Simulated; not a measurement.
# Geometry relaxation of W₄CS₈ (part 1 of 3)

- system: W₄CS₈ (slab, 13 atoms in the cell)
- method: DFT PBE+D3(BJ), scalar-relativistic, plane waves, PAW, PAW set soft_1, spin-polarised

The input holds or restrains some coordinates. Forces given for the steps count only the free coordinates. Figures and captions count atoms from 1; the log counts them from 0 in places.

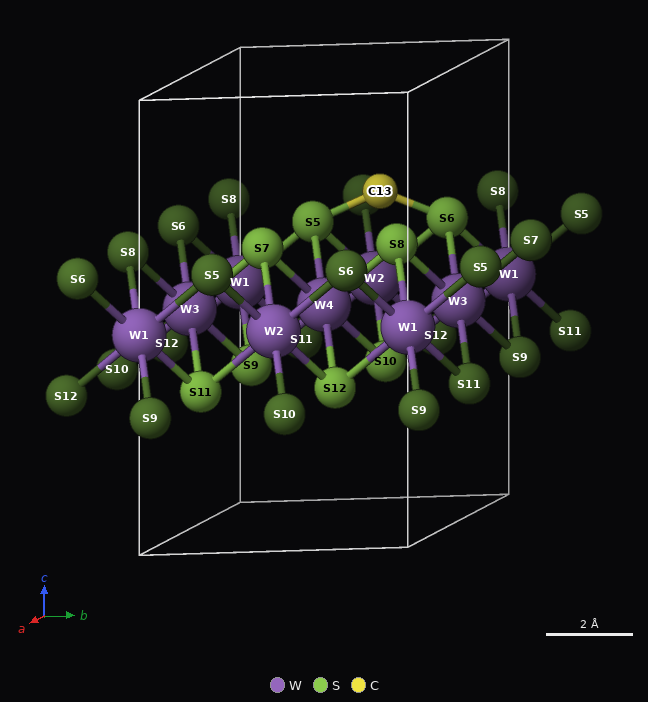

Figure 1. The starting structure (ball-and-stick view of the cell of the calculation, with the vacuum cut short, seen slightly off an axis; neighbours outside the cell are drawn fainter; atoms are numbered from 1 in the order of the input). An atom can appear more than once, as a periodic image.

The input:
```yaml
crystal:
  lattice:
    - [6.3373531497, -1.0e-10, 0.0]
    - [-3.1686765748, 5.4883088204, 0.0]
    - [0.0, 0.0, 18.685733486]
  atoms:
    - { symbol: W, position: [0.0, 0.0, 0.2993121328] }
    - { symbol: W, position: [0.0, 0.5, 0.2993121328] }
    - { symbol: W, position: [0.5, 0.0, 0.2993121328] }
    - { symbol: W, position: [0.5, 0.5, 0.2993121328] }
    - { symbol: S, position: [0.1666666667, 0.3333333333, 0.3845572073] }
    - { symbol: S, position: [0.1666666667, 0.8333333333, 0.3845572073] }
    - { symbol: S, position: [0.6666666667, 0.3333333333, 0.3845572073] }
    - { symbol: S, position: [0.6666666667, 0.8333333333, 0.3845572073] }
    - { symbol: S, position: [0.3333333333, 0.1666666667, 0.2140670583] }
    - { symbol: S, position: [0.3333333333, 0.6666666667, 0.2140670583] }
    - { symbol: S, position: [0.8333333333, 0.1666666667, 0.2140670583] }
    - { symbol: S, position: [0.8333333333, 0.6666666667, 0.2140670583] }
    - { symbol: C, position: [0.1666666667, 0.5833333333, 0.4210084658], spin: 2.0 }
basis:
  ecutwfc: 420
kpoints:
  mp_grid: { grid: [6, 6, 1] }
hamiltonian:
  xc: pbe
  pseudopotentials: { kind: paw, paw: { folder: soft_1 } }
  dispersion: d3bj
scf:
  occupations: { method: gaussian, width: 0.1 }
output:
  forces: true
  eigenvalues: true
  populations: true
magnetization:
  spin_polarized: true
relax:
  adjacent_minimum: "off"
  f_tol: 0.025
  max_steps: 16
  constraints:
    - { sites: [0, 1, 2, 3, 4, 5, 6, 7, 8, 9, 10, 11] }
    - { sites: [12], fix: xy }
efield:
  axis: 3
  dipole_correction: true
  ramp_width: 0.04
```

Hardware: 4 threads of Arm Neoverse V2, 24 GiB of memory available, shared host.

Run as:
```bash
dft run input.yaml --threads 4 --pin off --max-ram 12288MiB --backend cpu --events-out ev --progress --plain --runs-dir out
```

What the program printed:
```
Engine: dft, aarch64-unknown-linux-gnu
Pseudopotentials: kind: paw
Pseudopotential: W, paw, valence charge 14, recommended cutoff 420 eV (normal), [file]
Pseudopotential: S, paw, valence charge 6, recommended cutoff 420 eV (normal), [file]
Pseudopotential: C, paw, valence charge 4, recommended cutoff 420 eV (normal), [file]
Functional definition: PBE
  parameter kappa = 0.804
  parameter beta = 0.06672455060314922
  exchange = pbe_x(kappa = kappa, mu = beta*pi^2/3)
  correlation = pbe_c(beta = beta)
Crystal: 13 atoms, lattice volume = 649.915 Å³
Basis set: ecut = 420 eV, 12747 PW (Γ), exchange–correlation on 90×90×250 points (8 copies of the dense FFT grid, shifted against one another)
Bands: 68, of which v1, the nominal top of the filled ones, is band 54 counted from 1 (53 counted from 0)
Symmetry: 2 space group operations
k-points: 13 of 36 (time reversal used)
Non-local potential: W, projectors of the file, l = 0: 3, l = 1: 2, l = 2: 2, l = 3: 1
Non-local potential: S, projectors of the file, l = 0: 2, l = 1: 2, l = 2: 1
Non-local potential: C, projectors of the file, l = 0: 2, l = 1: 2, l = 2: 1
PAW form: soft (Blöchl's): semilocal exchange-correlation on the pseudo side does not see the compensation charge
PAW one-centre angular grid: W, 590 points (default); XC on 64 Gauss nodes
PAW one-centre angular grid: S, 110 points (default); XC on 64 Gauss nodes
PAW one-centre angular grid: C, 110 points (default); XC on 64 Gauss nodes
Initial density: superposition of atomic densities (neutral atoms: chi_scale 0, normalization atom)
Starting moments: Σ|m| = 2 μB on 1 of 13 sites
Initial wavefunctions: pseudopotential atomic-orbital guess
Functional: x = pbe(κ = 0.804, μ = 0.2195149727645171), c = pbe(β = 0.06672455060314922)
SCF iter   1: F=—  HF=-49014.872947 eV  |F-HF|=—  |Δ(HF+E_count)|=         —  Δρ=1.62e-2 (↑1.48e-2 ↓1.62e-2)  dr2=6.03e0  dr2_m=4.05e-1  M=0.657 μB ∫|m|=1.066 μB  β_m=0.45  ethr=3.10e-3  p=-0.000 e·Å  D=-5.20e-7 V/Å  ΔV_dip=0.00 eV  dr2_dipole=2.11e-1  V_vac-E_F(+/−)=5.86/5.86 eV  ⟨swp⟩=10.4  Hψ=10074  notcnv=0  defer=1
Mixer restart at iter 1: flushing history
efield: sawtooth ramp at fractional position 0.7975 (placed from the atoms, in the widest stretch of the axis that holds none; the zero of the levels goes with the place), width 0.0400; the density the first Hamiltonian is built on has a dipole p = -0.000 e·Å; the dipole correction subtracts the counter field D = -5.20e-7 V/Å, which shifts the + side's vacuum level by +0.00 eV against the − side's; the planar-averaged density in the ramp window peaks in size at 5.3e-7 e/Å³
preconditioner: auto → LDOS  [metal: Δε(μ)=0.019 eV  Ē_g=8.696 eV  σ=0.100 eV  W_gap=0.11  n_scr=84 (ndim 8)  ℏωp=12.7 eV  f_vac=0.624  D(μ)=6.14/eV (n_scr^D=24)]
spin=Collinear: LDOS preconditioning applied to the charge; magnetization (m = ρ↑ − ρ↓) channel mixes plain (no charge-response kernel on spin).
SCF iter   2: F=—  HF=-49015.035521 eV  |F-HF|=—  |Δ(HF+E_count)|=   1.63e-1  Δρ=1.02e-2 (↑9.87e-3 ↓1.02e-2)  dr2=2.29e0  dr2_m=1.74e-1  M=0.588 μB ∫|m|=0.983 μB  β_m=0.50  ethr=3.10e-3  p=-0.007 e·Å  D=-2.06e-3 V/Å  ΔV_dip=0.04 eV  dr2_dipole=1.05e-1  V_vac-E_F(+/−)=5.46/5.43 eV  ⟨swp⟩=2.5  Hψ=2963  notcnv=0  defer=157
density mixer auto → msr1: a metal under ldos (density of states about μ 0.88 of a free-electron gas's, 84 screened modes)
SCF iter   3: F=—  HF=-49015.684468 eV  |F-HF|=—  |Δ(HF+E_count)|=   6.49e-1  Δρ=3.48e-3 (↑3.48e-3 ↓2.27e-3)  dr2=1.30e-1  dr2_m=1.55e-2  M=0.431 μB ∫|m|=0.780 μB  β_m=0.62  ethr=2.12e-3  p=0.011 e·Å  D=3.01e-3 V/Å  ΔV_dip=-0.06 eV  dr2_dipole=3.67e-4  V_vac-E_F(+/−)=4.98/5.04 eV  ⟨swp⟩=2.9  Hψ=3028  notcnv=0  defer=157
SCF iter   4: F=—  HF=-49015.744606 eV  |F-HF|=—  |Δ(HF+E_count)|=         —  Δρ=1.66e-3 (↑1.66e-3 ↓1.47e-3)  dr2=1.91e-2  dr2_m=1.18e-2  M=0.308 μB ∫|m|=0.577 μB  β_m=0.62  ethr=1.20e-4  p=-0.003 e·Å  D=-8.82e-4 V/Å  ΔV_dip=0.02 eV  dr2_dipole=1.66e-3  V_vac-E_F(+/−)=5.02/5.00 eV  ⟨swp⟩=2.2  Hψ=2935  notcnv=0  defer=151
SCF iter   5: F=—  HF=-49015.744676 eV  |F-HF|=—  |Δ(HF+E_count)|=   6.96e-5  Δρ=9.86e-4 (↑9.20e-4 ↓9.86e-4)  dr2=5.13e-3  dr2_m=4.89e-3  M=0.279 μB ∫|m|=0.509 μB  β_m=0.81  ethr=1.76e-5  p=-0.011 e·Å  D=-3.06e-3 V/Å  ΔV_dip=0.06 eV  dr2_dipole=9.67e-4  V_vac-E_F(+/−)=5.06/5.00 eV  ⟨swp⟩=2.0  Hψ=2777  notcnv=0  defer=151
SCF iter   6: F=—  HF=-49015.748605 eV  |F-HF|=—  |Δ(HF+E_count)|=   3.93e-3  Δρ=4.97e-4 (↑4.46e-4 ↓4.97e-4)  dr2=9.45e-4  dr2_m=1.23e-3  M=0.228 μB ∫|m|=0.392 μB  β_m=0.88  ethr=4.75e-6  p=-0.021 e·Å  D=-5.96e-3 V/Å  ΔV_dip=0.11 eV  dr2_dipole=3.56e-5  V_vac-E_F(+/−)=5.10/4.99 eV  ⟨swp⟩=3.0  Hψ=3390  notcnv=0  defer=149
SCF iter   7: F=—  HF=-49015.749742 eV  |F-HF|=—  |Δ(HF+E_count)|=   1.14e-3  Δρ=2.91e-4 (↑2.85e-4 ↓2.91e-4)  dr2=6.25e-4  dr2_m=4.38e-4  M=0.190 μB ∫|m|=0.313 μB  β_m=0.90  ethr=8.75e-7  p=-0.024 e·Å  D=-6.65e-3 V/Å  ΔV_dip=0.12 eV  dr2_dipole=1.33e-6  V_vac-E_F(+/−)=5.12/4.99 eV  ⟨swp⟩=3.2  Hψ=3982  notcnv=0  defer=149
SCF iter   8: F=—  HF=-49015.750292 eV  |F-HF|=—  |Δ(HF+E_count)|=   5.50e-4  Δρ=1.74e-4 (↑1.74e-4 ↓1.67e-4)  dr2=1.73e-4  dr2_m=1.57e-4  M=0.154 μB ∫|m|=0.244 μB  β_m=0.95  ethr=5.79e-7  p=-0.025 e·Å  D=-7.04e-3 V/Å  ΔV_dip=0.13 eV  dr2_dipole=7.34e-6  V_vac-E_F(+/−)=5.12/4.99 eV  ⟨swp⟩=3.3  Hψ=3733  notcnv=0  defer=149
SCF iter   9: F=—  HF=-49015.750519 eV  |F-HF|=—  |Δ(HF+E_count)|=   2.27e-4  Δρ=1.34e-4 (↑1.24e-4 ↓1.34e-4)  dr2=6.36e-5  dr2_m=9.18e-5  M=0.133 μB ∫|m|=0.208 μB  β_m=0.86  ethr=1.60e-7  p=-0.025 e·Å  D=-6.99e-3 V/Å  ΔV_dip=0.13 eV  dr2_dipole=5.02e-8  V_vac-E_F(+/−)=5.12/4.99 eV  ⟨swp⟩=3.3  Hψ=3821  notcnv=0  defer=149
SCF iter  10: F=—  HF=-49015.750801 eV  |F-HF|=—  |Δ(HF+E_count)|=   2.82e-4  Δρ=7.58e-5 (↑7.58e-5 ↓6.12e-5)  dr2=2.43e-5  dr2_m=2.59e-5  M=0.090 μB ∫|m|=0.136 μB  β_m=0.86  ethr=5.89e-8  p=-0.025 e·Å  D=-7.09e-3 V/Å  ΔV_dip=0.13 eV  dr2_dipole=2.54e-7  V_vac-E_F(+/−)=5.13/4.99 eV  ⟨swp⟩=4.0  Hψ=4416  notcnv=0  defer=149
SCF iter  11: F=—  HF=-49015.750886 eV  |F-HF|=—  |Δ(HF+E_count)|=   8.52e-5  Δρ=4.69e-5 (↑4.69e-5 ↓4.17e-5)  dr2=5.86e-6  dr2_m=1.12e-5  M=0.064 μB ∫|m|=0.095 μB  β_m=0.93  ethr=2.25e-8  p=-0.026 e·Å  D=-7.19e-3 V/Å  ΔV_dip=0.13 eV  dr2_dipole=6.15e-7  V_vac-E_F(+/−)=5.13/4.99 eV  ⟨swp⟩=4.0  Hψ=4241  notcnv=0  defer=149
SCF iter  12: F=—  HF=-49015.750939 eV  |F-HF|=—  |Δ(HF+E_count)|=   5.31e-5  Δρ=2.60e-5 (↑2.60e-5 ↓2.38e-5)  dr2=2.79e-6  dr2_m=3.35e-6  M=0.035 μB ∫|m|=0.051 μB  β_m=0.86  ethr=5.42e-9  p=-0.026 e·Å  D=-7.19e-3 V/Å  ΔV_dip=0.13 eV  dr2_dipole=2.54e-7  V_vac-E_F(+/−)=5.13/4.99 eV  ⟨swp⟩=4.9  Hψ=5203  notcnv=0  defer=149
SCF iter  13: F=—  HF=-49015.750959 eV  |F-HF|=—  |Δ(HF+E_count)|=   1.96e-5  Δρ=1.37e-5 (↑1.37e-5 ↓1.13e-5)  dr2=1.99e-6  dr2_m=6.94e-7  M=-0.001 μB ∫|m|=0.010 μB  β_m=0.98  ethr=2.58e-9  p=-0.026 e·Å  D=-7.16e-3 V/Å  ΔV_dip=0.13 eV  dr2_dipole=2.56e-8  V_vac-E_F(+/−)=5.13/4.99 eV  ⟨swp⟩=5.2  Hψ=5563  notcnv=0  defer=149
SCF iter  14: F=—  HF=-49015.750959 eV  |F-HF|=—  |Δ(HF+E_count)|=   1.24e-7  Δρ=1.12e-5 (↑1.12e-5 ↓9.25e-6)  dr2=8.78e-7  dr2_m=4.82e-7  M=-0.009 μB ∫|m|=0.016 μB  β_m=0.95  ethr=1.85e-9  p=-0.026 e·Å  D=-7.14e-3 V/Å  ΔV_dip=0.13 eV  dr2_dipole=3.04e-9  V_vac-E_F(+/−)=5.13/4.99 eV  ⟨swp⟩=4.0  Hψ=4165  notcnv=0  defer=149
SCF iter  15: F=—  HF=-49015.750961 eV  |F-HF|=—  |Δ(HF+E_count)|=   1.95e-6  Δρ=4.94e-6 (↑4.94e-6 ↓4.71e-6)  dr2=3.10e-7  dr2_m=1.06e-7  M=-0.002 μB ∫|m|=0.006 μB  β_m=0.97  ethr=8.13e-10  p=-0.026 e·Å  D=-7.13e-3 V/Å  ΔV_dip=0.13 eV  dr2_dipole=2.90e-8  V_vac-E_F(+/−)=5.13/4.99 eV  ⟨swp⟩=4.1  Hψ=4663  notcnv=0  defer=149
SCF iter  16: F=—  HF=-49015.750961 eV  |F-HF|=—  |Δ(HF+E_count)|=   2.80e-7  Δρ=2.78e-6 (↑2.60e-6 ↓2.78e-6)  dr2=1.12e-7  dr2_m=3.28e-8  M=0.001 μB ∫|m|=0.002 μB  β_m=0.97  ethr=2.87e-10  p=-0.026 e·Å  D=-7.14e-3 V/Å  ΔV_dip=0.13 eV  dr2_dipole=1.97e-9  V_vac-E_F(+/−)=5.13/4.99 eV  ⟨swp⟩=14.6  Hψ=9483  notcnv=0
SCF iter  17: F=-49015.750961 eV  HF=-49015.750961 eV  |F-HF|=3.74e-8  |Δ(HF+E_count)|=   3.94e-8  Δρ=1.63e-6 (↑1.63e-6 ↓1.34e-6)  dr2=6.81e-8  dr2_m=6.49e-9  M=0.002 μB ∫|m|=0.003 μB  ethr=1.03e-10  p=-0.026 e·Å  D=-7.15e-3 V/Å  ΔV_dip=0.13 eV  dr2_dipole=5.99e-9  V_vac-E_F(+/−)=5.13/4.99 eV  ⟨swp⟩=5.0  Hψ=5296  notcnv=0
WARN: the starting moments were not kept: the SCF closed with an absolute magnetisation of 3.1e-3 μB, where they sum to 2 μB in size (1 site). That is at most 0.1 of that sum. Measured as dr2_m measures the in/out step, that magnetisation stands 2.1e-6 eV from none, at or under the dr2_threshold of 1.6e-5 eV: it is no larger than a step whose dr2_m would equal this threshold. The system may hold no moment; this SCF shows only that its start led to no more than that. To try another start: raise the starting moments (crystal.atoms[].spin, magnetization.per_species, magnetization.initial_magnetization, or on a non-collinear deck that types none of these the spinor_matrix: blocks that start its atoms; where the total moment is fixed, keep their sum and leave initial_magnetization as it is; typed ones take the place of any that the run laid by itself, positive ones on a crystal's lanthanoids without a Hubbard term where scf.initial_density.shell_occupations: [] is typed) or, if the notice of its spin-set hold's release reads "site moments contracting" or "site moments show no strong build", lengthen the hold (scf.mixing.spin_hold: { on: { confirm: 4 } }). Each may lead to a state that holds a moment. A second SCF, from the converged charge density, with the starting moments and any scf.initial_density.shell_occupations laid on it anew, would have followed, and was not run: the deck does not ask for one (magnetization.retry_lost_moments is false, the default). To let it run, set magnetization.retry_lost_moments: true and run the deck again, where that key's refused combinations let it; where memory then withholds it, that run's warning says so.
SCF 1 converged in 17 iterations: F = -49015.750961 eV  dr2 = 6.81e-8
  greatest PAW one-centre occupation: 0.999 electrons in one spin orbital (limit 2), on the W atom at site 3 (counted from 0), in its partial waves of l = 0
relax step   1: F+E_penalty+E_count = -49015.75096093 eV  Δ(F+E_penalty+E_count) = +0.000e0 eV  max|allowed force component| = 6.839e-1 eV/Å  Δτ_max = 0.0000 Å  (17 SCF iters, dr2 threshold 1.56e-5 eV, accepted)
Initial density: handed on by an earlier stage of this run
Starting moments: Σ|m| = 2 μB on 1 of 13 sites; this step starts from the density that it was given
Initial wavefunctions: those handed on with the density
iter 1 solved again at ethr=3.84e-6 eV; its pass at ethr=3.10e-3 eV (dr2=4.15e-3 eV) is discarded
```

The PBE+D3(BJ) relaxation behind this (13 atoms in its input) took 5.1 min (wall time) on 4 threads of Arm Neoverse V2. The machine was shared, and the program was a development build.
